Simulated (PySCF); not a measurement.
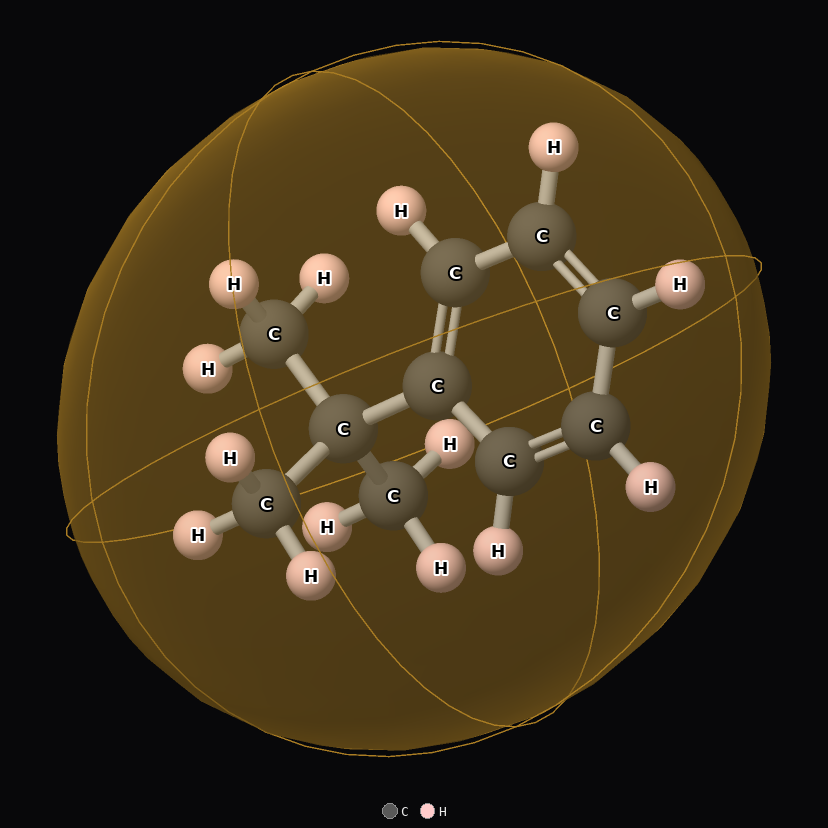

The ellipsoid shows the static dipole polarisability: its half-axes are proportional to the principal values. The geometry was computed by an optimisation with PBE0-D3(BJ)/def2-SVP. No frequency run is at hand to confirm it as a minimum. Method: CAM-B3LYP/def2-SVPD (PySCF 2.14.0).

Question: Give the principal values, the mean and the anisotropy.

Answer: Principal values 86.3, 118.2, 143.2 bohr³; mean 115.9 bohr³ (17.17 Å³); anisotropy 49.4 bohr³, so the longest axis is 1.66 times the shortest.

The TDDFT CAM-B3LYP/def2-SVPD run behind this (24 atoms in its input) took 6.3 min on one thread (processor not recorded).
